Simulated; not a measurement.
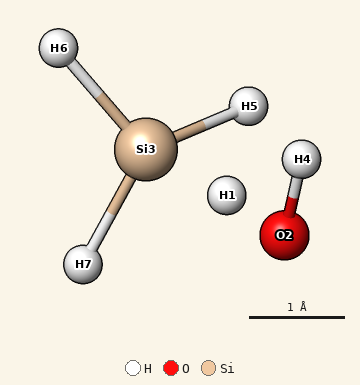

The starting structure (ball-and-stick view, seen at a tilt; atoms are numbered from 1 in the order of the input).

# Run report: SiH$_{5}$O, geometry relaxation

SiH$_{5}$O, multiplicity 2, computed with UKS PBE0-D4/def2-SVP.

The input holds or restrains some coordinates. It belongs to a series of runs on one base structure; here: pulled along the bonds that form and break, towards end A. Figures and captions count atoms from 1; the log counts them from 0 in places.

**Output**
```
The last accepted step is kept in [file] (removed where the run ends without a failure and the disk answers)
Engine: dft, x86_64-unknown-linux-gnu
Functional definition: PBE0
  parameter a = 0.25
  parameter kappa = 0.804
  parameter beta = 0.06672455060314922
  exchange = (1 - a)*pbe_x(kappa = kappa, mu = beta*pi^2/3) + a*exact_x
  correlation = pbe_c(beta = beta)
591 factors; integrals over basis functions are off by at most 3.3e-4 eV
mean field evaluation 1: about -9989.2336 eV, gradient 3.3e1 eV
mean field evaluation 2: about -9963.6187 eV, gradient 7.6e1 eV
mean field evaluation 4: about -9993.3278 eV, gradient 2.5e0 eV
mean field evaluation 8: about -9993.3795 eV, gradient 8.6e-2 eV
mean field evaluation 16: about -9993.3796 eV, gradient 3.9e-5 eV
mean field -9993.37962986 eV, -367.2499276414 hartree, gradient 3.9e-5 eV, S^2 0.759868; 0 other end points of the search recorded, 0 dependent functions left out
the calculation of the forces begins
reference -9993.37965229 eV, -367.2499284656 hartree; 14, 13 occupied and 43, 44 virtual orbitals, 591 factors
relax step   1: F+E_penalty+E_count = -9993.43879025 eV  Δ(F+E_penalty+E_count) = +0.000e0 eV  max|allowed force component| = 2.282e0 eV/Å  E_restraint = 12.12348453 eV  max|allowed force component, restraints' pulls added| = 3.186e1 eV/Å  Δτ_max = 0.0000 Å  (28 SCF iters, accepted)
  distance H 0 - Si 2 = 1.8727 Å
  distance O 1 - H 0 = 1.2705 Å
these checks for a lower state are left out or cut short: starts, cluster_reference, orbital_swaps, neighbouring_geometries, increment
591 factors; integrals over basis functions are off by at most 3.5e-4 eV
mean field -9993.95245570 eV, -367.2709786028 hartree, gradient 2.7e-5 eV, S^2 0.754523; 0 other end points of the search recorded, 0 dependent functions left out
the calculation of the forces begins
reference -9993.95247853 eV, -367.2709794418 hartree; 14, 13 occupied and 43, 44 virtual orbitals, 591 factors
relax step   2: F+E_penalty+E_count = -9994.01102085 eV  Δ(F+E_penalty+E_count) = -5.722e-1 eV  max|allowed force component| = 2.763e0 eV/Å  E_restraint = 3.83769351 eV  max|allowed force component, restraints' pulls added| = 1.806e1 eV/Å  Δτ_max = 0.1949 Å  (28 SCF iters, accepted)
  distance H 0 - Si 2 = 2.2240 Å
  distance O 1 - H 0 = 1.0690 Å
these checks for a lower state are left out or cut short: starts, cluster_reference, orbital_swaps, neighbouring_geometries, increment
591 factors; integrals over basis functions are off by at most 5.0e-4 eV
mean field -9993.88045050 eV, -367.2683324604 hartree, gradient 1.8e-5 eV, S^2 0.755788; 0 other end points of the search recorded, 0 dependent functions left out
the calculation of the forces begins
reference -9993.88047253 eV, -367.2683332701 hartree; 14, 13 occupied and 43, 44 virtual orbitals, 591 factors
relax step   3: F+E_penalty+E_count = -9993.93620061 eV  Δ(F+E_penalty+E_count) = +7.482e-2 eV  max|allowed force component| = 5.062e0 eV/Å  E_restraint = 0.38275992 eV  max|allowed force component, restraints' pulls added| = 7.359e0 eV/Å  Δτ_max = 0.1948 Å  (27 SCF iters, accepted)
  distance H 0 - Si 2 = 2.5850 Å
  distance O 1 - H 0 = 0.8845 Å
these checks for a lower state are left out or cut short: starts, cluster_reference, orbital_swaps, neighbouring_geometries, increment
591 factors; integrals over basis functions are off by at most 4.0e-4 eV
mean field evaluation 32: about -9994.1627 eV, gradient 2.1e-1 eV
mean field -9994.16354253 eV, -367.2787359006 hartree, gradient 1.4e-5 eV, S^2 0.755375; 0 other end points of the search recorded, 0 dependent functions left out
the calculation of the forces begins
reference -9994.16356542 eV, -367.2787367419 hartree; 14, 13 occupied and 43, 44 virtual orbitals, 591 factors
relax step   4: F+E_penalty+E_count = -9994.21604767 eV  Δ(F+E_penalty+E_count) = -2.798e-1 eV  max|allowed force component| = 1.075e0 eV/Å  E_restraint = 0.00687269 eV  max|allowed force component, restraints' pulls added| = 1.608e0 eV/Å  Δτ_max = 0.1945 Å  (27 SCF iters, accepted)
  distance H 0 - Si 2 = 2.7208 Å
  distance O 1 - H 0 = 0.9914 Å
these checks for a lower state are left out or cut short: starts, cluster_reference, orbital_swaps, neighbouring_geometries, increment
591 factors; integrals over basis functions are off by at most 4.0e-4 eV
mean field -9994.30699091 eV, -367.2840075312 hartree, gradient 2.5e-5 eV, S^2 0.752904; 0 other end points of the search recorded, 0 dependent functions left out
the calculation of the forces begins
reference -9994.30701451 eV, -367.2840083987 hartree; 14, 13 occupied and 43, 44 virtual orbitals, 591 factors
relax step   5: F+E_penalty+E_count = -9994.35889648 eV  Δ(F+E_penalty+E_count) = -1.428e-1 eV  max|allowed force component| = 7.845e-1 eV/Å  E_restraint = 0.00302744 eV  max|allowed force component, restraints' pulls added| = 1.117e0 eV/Å  Δτ_max = 0.1293 Å  (27 SCF iters, accepted)
  distance H 0 - Si 2 = 2.7159 Å
  distance O 1 - H 0 = 0.9836 Å
these checks for a lower state are left out or cut short: starts, cluster_reference, orbital_swaps, neighbouring_geometries, increment
591 factors; integrals over basis functions are off by at most 5.6e-4 eV
mean field -9994.16438636 eV, -367.2787669109 hartree, gradient 2.1e-5 eV, S^2 0.752002; 0 other end points of the search recorded, 0 dependent functions left out
the calculation of the forces begins
reference -9994.16441004 eV, -367.2787677811 hartree; 14, 13 occupied and 43, 44 virtual orbitals, 591 factors
relax step   6: F+E_penalty+E_count = -9994.21612648 eV  Δ(F+E_penalty+E_count) = +1.428e-1 eV  max|allowed force component| = 2.328e0 eV/Å  E_restraint = 0.03294068 eV  max|allowed force component, restraints' pulls added| = 3.470e0 eV/Å  Δτ_max = 0.1949 Å  (28 SCF iters, rejected (line search))
  distance H 0 - Si 2 = 2.7180 Å
  distance O 1 - H 0 = 1.0168 Å
these checks for a lower state are left out or cut short: starts, cluster_reference, orbital_swaps, neighbouring_geometries, increment
591 factors; integrals over basis functions are off by at most 4.1e-4 eV
mean field -9994.32693502 eV, -367.2847404639 hartree, gradient 3.4e-5 eV, S^2 0.752441; 0 other end points of the search recorded, 0 dependent functions left out
the calculation of the forces begins
reference -9994.32695841 eV, -367.2847413234 hartree; 14, 13 occupied and 43, 44 virtual orbitals, 591 factors
relax step   7: F+E_penalty+E_count = -9994.37892062 eV  Δ(F+E_penalty+E_count) = -2.002e-2 eV  max|allowed force component| = 9.230e-2 eV/Å  E_restraint = 0.00007969 eV  max|allowed force component, restraints' pulls added| = 3.656e-2 eV/Å  Δτ_max = 0.0678 Å  (25 SCF iters, accepted)
  distance H 0 - Si 2 = 2.7212 Å
  distance O 1 - H 0 = 0.9680 Å
591 factors; integrals over basis functions are off by at most 4.1e-4 eV
mean field evaluation 64: about -9994.3269 eV, gradient 4.4e-2 eV
```

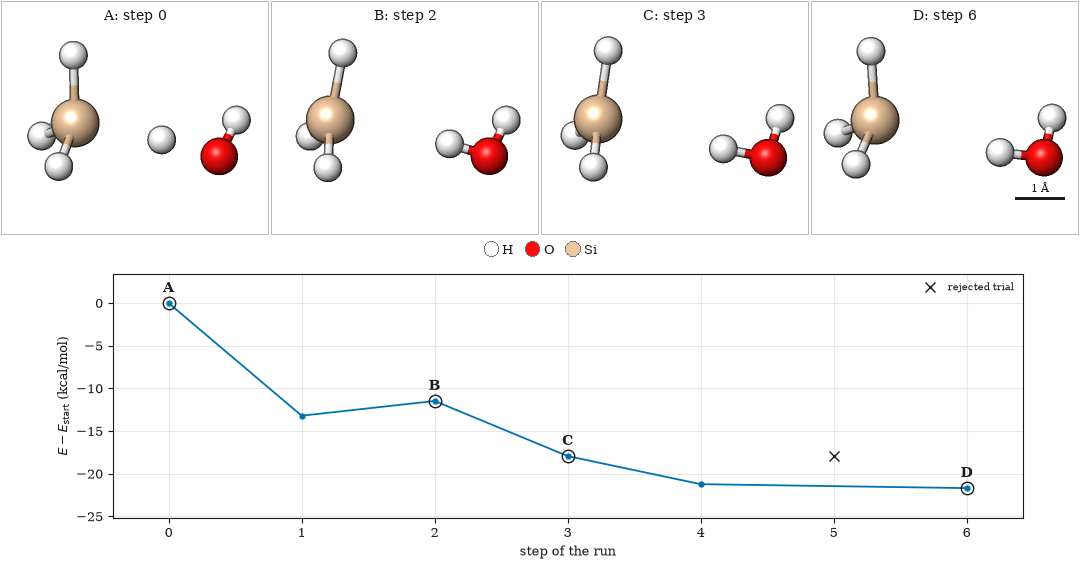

Frames of the restrained relaxation (ball-and-stick view, seen at a tilt) above the curves, on which the letters mark them (the first geometry is step 0 here and step 1 in the log).

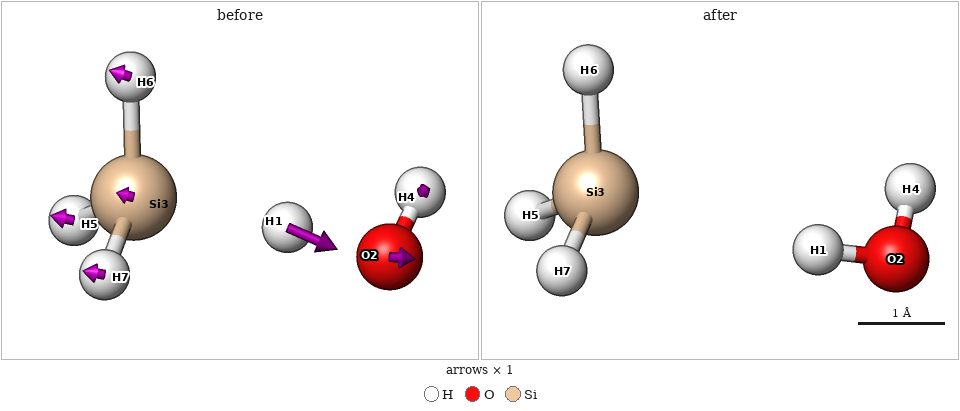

Before (left) and after (right) the restrained relaxation, at one scale (ball-and-stick view, seen at a tilt). The pink arrows give the displacements, at true length. H1 moves most after the best rigid fit: 0.65 Å. Largest moves by element: H 0.65 Å, O 0.32 Å, Si 0.22 Å. Among the contacts that change: H1–O2 1.271 → 0.968 Å, Si3–H7 1.454 → 1.492 Å, Si3–H5 1.456 → 1.492 Å, O2–H4 0.958 → 0.963 Å. New bonds form: H1–O2 (1.27 → 0.97 Å). Among the angles that change: H5–Si3–H7 114.3° → 112.0°. After 6 geometry steps the energy has fallen by 21.7 kcal/mol. Largest force component: 2.3 eV/Å at the start, 0.092 eV/Å at the end. The line search rejected the trial step at point 5 (counted from 0) and went back. (Atoms are counted from 1 in the order of the input.)

```
mean field -9994.32693502 eV, -367.2847404639 hartree, gradient 3.4e-5 eV, S^2 0.752441; 1 other end points of the search recorded, 0 dependent functions left out
the calculation of the forces begins
reference -9994.32695841 eV, -367.2847413234 hartree; 14, 13 occupied and 43, 44 virtual orbitals, 591 factors
Total energy: -9994.37894401 eV, -367.2866517590 hartree
Atom 0 at    -0.478067    -1.375173     0.245978 Å, force    -0.028991    -0.092302     0.013149 eV/Å
Atom 1 at    -0.933510    -2.130636     0.644658 Å, force     0.037094     0.066056    -0.025171 eV/Å
Atom 2 at     0.609277     1.026945    -0.426701 Å, force     0.036939     0.068611    -0.019922 eV/Å
Atom 3 at    -1.596600    -1.711184     1.202675 Å, force    -0.013473     0.006850     0.012666 eV/Å
Atom 4 at     1.481657     1.480149     0.695914 Å, force    -0.008501    -0.019138     0.008081 eV/Å
Atom 5 at    -0.480151     2.007038    -0.710509 Å, force    -0.015689    -0.015775     0.005451 eV/Å
Atom 6 at     1.397295     0.702862    -1.651915 Å, force    -0.007378    -0.014302     0.005747 eV/Å
Dipole moment:    -0.035080     0.465214     0.033915 e Å
```

**Trajectory as extended XYZ (Å, eV, eV/Å), 7 frames, from step=1 to step=7**
```
7
Properties=species:S:1:pos:R:3:forces:R:3 step=1 energy=-9993.43879
H    -0.3008   -0.7558    0.1775   -1.0013  -2.2825   0.7618
O    -0.7646   -1.8845    0.5312    1.6035   2.1057  -1.2382
Si    0.5215    0.8335   -0.3747   -0.6115  -0.9185   0.4346
H    -1.4985   -1.6562    1.1029   -0.3919   0.4577   0.3130
H     1.3474    1.2267    0.7577    0.4321   0.2565   0.4530
H    -0.5763    1.7588   -0.6263   -0.4190   0.4811  -0.1555
H     1.2712    0.4775   -1.5682    0.3881  -0.1000  -0.5687
7
Properties=species:S:1:pos:R:3:forces:R:3 step=2 energy=-9994.01102
H    -0.3860   -0.9214    0.2350   -1.1098  -2.7632   0.8479
O    -0.7591   -1.8797    0.5268    1.0348   2.4830  -0.8110
Si    0.5894    0.9670   -0.4198   -0.4380  -0.7289   0.3188
H    -1.4988   -1.6521    1.1033    0.0301   0.1185  -0.0187
H     1.3592    1.2353    0.7689    0.5720   0.3429   0.6318
H    -0.5867    1.7736   -0.6309   -0.6062   0.6745  -0.2055
H     1.2820    0.4773   -1.5833    0.5170  -0.1267  -0.7633
7
Properties=species:S:1:pos:R:3:forces:R:3 step=3 energy=-9993.93620
H    -0.4646   -1.0912    0.2892    2.1627   4.9362  -1.7420
O    -0.7713   -1.8840    0.5338   -1.6006  -5.0618   1.2826
Si    0.6617    1.1091   -0.4676   -0.1558  -0.2653   0.1324
H    -1.4967   -1.6543    1.1019   -0.6098  -0.0211   0.4828
H     1.3778    1.2480    0.7885    0.3463   0.1646   0.4368
H    -0.6058    1.7969   -0.6379   -0.4458   0.3930  -0.1182
H     1.2988    0.4754   -1.6077    0.3030  -0.1458  -0.4744
7
Properties=species:S:1:pos:R:3:forces:R:3 step=4 energy=-9994.21605
H    -0.4437   -1.2190    0.2410   -0.4439  -0.9465   0.3831
O    -0.8586   -2.0416    0.6071    0.1401   1.0751  -0.1530
Si    0.6771    1.1544   -0.4758   -0.2701  -0.4716   0.1930
H    -1.5702   -1.6836    1.1634    0.3077  -0.1470  -0.2374
H     1.4337    1.3409    0.7794    0.1162   0.1682  -0.0105
H    -0.5830    1.9016   -0.6702    0.0359   0.1921  -0.0670
H     1.3446    0.5473   -1.6448    0.1141   0.1296  -0.1082
7
Properties=species:S:1:pos:R:3:forces:R:3 step=5 energy=-9994.35890
H    -0.4674   -1.3156    0.2766   -0.3307  -0.6729   0.2451
O    -0.9193   -2.1174    0.6235    0.1422   0.7845  -0.0914
Si    0.6275    1.0628   -0.4448   -0.1268  -0.2175   0.0960
H    -1.6019   -1.7359    1.1956    0.1879  -0.1262  -0.1571
H     1.4773    1.4467    0.7191    0.0125   0.0750  -0.0839
H    -0.5055    1.9966   -0.7079    0.0937   0.0503  -0.0214
H     1.3892    0.6628   -1.6620    0.0212   0.1067   0.0126
7
Properties=species:S:1:pos:R:3:forces:R:3 step=6 energy=-9994.21613 accepted=F
H    -0.6440   -1.3585    0.2061   -0.2201  -1.8369   0.9861
O    -0.8545   -2.1847    0.7601   -0.3748   2.3282  -0.8001
Si    0.5959    0.9796   -0.4131    0.6178   1.1444  -0.3590
H    -1.6641   -1.8521    1.2037    0.6002  -0.4905  -0.1957
H     1.5316    1.5486    0.6480   -0.3645  -0.4168  -0.1354
H    -0.4023    2.0855   -0.7377    0.0537  -0.4939   0.1608
H     1.4372    0.7816   -1.6670   -0.3123  -0.2345   0.3433
7
Properties=species:S:1:pos:R:3:forces:R:3 step=7 energy=-9994.37892
H    -0.4781   -1.3752    0.2460   -0.0290  -0.0923   0.0131
O    -0.9335   -2.1306    0.6447    0.0371   0.0661  -0.0252
Si    0.6093    1.0269   -0.4267    0.0369   0.0686  -0.0199
H    -1.5966   -1.7112    1.2027   -0.0135   0.0069   0.0127
H     1.4817    1.4801    0.6959   -0.0085  -0.0191   0.0081
H    -0.4802    2.0070   -0.7105   -0.0157  -0.0158   0.0055
H     1.3973    0.7029   -1.6519   -0.0074  -0.0143   0.0057
```

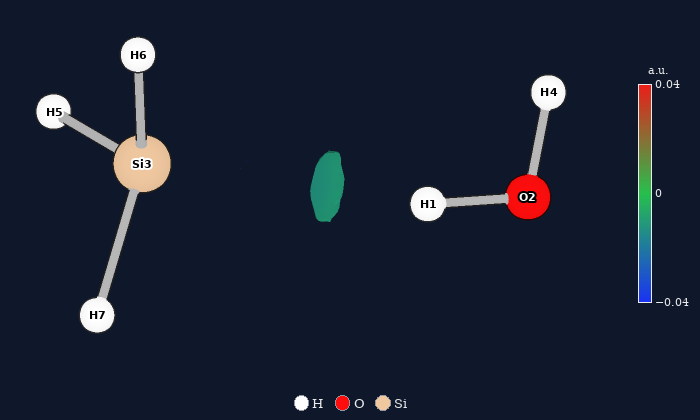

Non-covalent interaction (NCI) plot: the surface where the reduced density gradient is 0.4, for densities under 0.05 a.u., coloured by sign(λ₂)ρ; seen at a tilt.

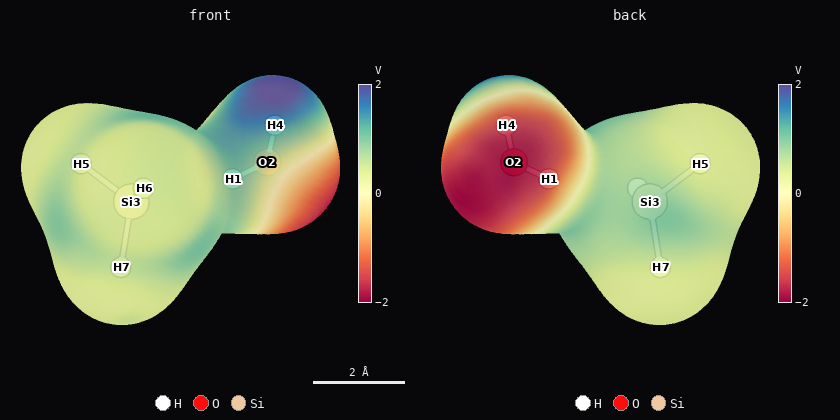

The molecular electrostatic potential painted on the density surface at 0.002 e/bohr³, seen at a tilt and from behind; the colour scale runs from red (negative) to blue (positive).

The run was set up as follows.

**Input file**
```yaml
crystal:
  periodic: [false, false, false]
  atoms:
    - { symbol: H, position_ang: [-0.3008, -0.7558, 0.1775] }
    - { symbol: O, position_ang: [-0.7646, -1.8845, 0.5312] }
    - { symbol: Si, position_ang: [0.5215, 0.8335, -0.3747] }
    - { symbol: H, position_ang: [-1.4985, -1.6562, 1.1029] }
    - { symbol: H, position_ang: [1.3474, 1.2267, 0.7577] }
    - { symbol: H, position_ang: [-0.5763, 1.7588, -0.6263] }
    - { symbol: H, position_ang: [1.2712, 0.4775, -1.5682] }
magnetization:
  spin_polarized: true
  initial_magnetization: 1
basis:
  gaussian: { orbitals: def2-SVP }
hamiltonian:
  xc: pbe0
  dispersion: d4
relax:
  f_tol: 0.15
  max_steps: 25
  restrain:
    - { distance: [0, 2], at: 2.72, k: 30.0 }
    - { distance: [1, 0], at: 0.97, k: 30.0 }
output:
  orbitals: {}
```

Launch command:
```bash
dft run input.yaml --threads 1 --pin off --max-ram 2048MiB --backend cpu --events-out ev --progress --plain --runs-dir out
```

**Summary**

- outcome: converged under the restraints of the input
- total energy: −9994.3789 eV
- mean-field energy: −9994.3270 eV
- ⟨S²⟩: 0.752
- largest force (length of the vector) at the end, held atoms and coordinates included: 0.098 eV/Å
- hardware: 1 thread of Intel Xeon (Granite Rapids), 192 GiB of memory available, shared host
- wall time: 8 s
- peak memory: 0.15 GiB
